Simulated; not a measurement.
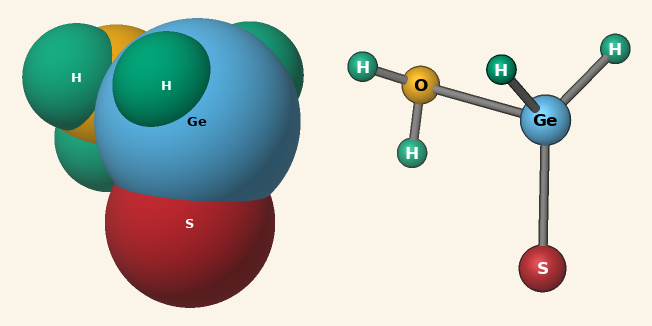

Two views of one molecule.

Computed geometry: PBE0-D4/def2-TZVP optimisation.

Description:

The molecule is GeH4OS. This geometry has C1 symmetry. Coordination, clear cases only: 1 O trigonal pyramidal.

Timing: the PBE0-D4/def2-TZVP run behind this (7 atoms in its input) took 29 s of wall time on 2 threads of Intel Xeon Platinum 8488C. The host was shared, and the program was a development build.
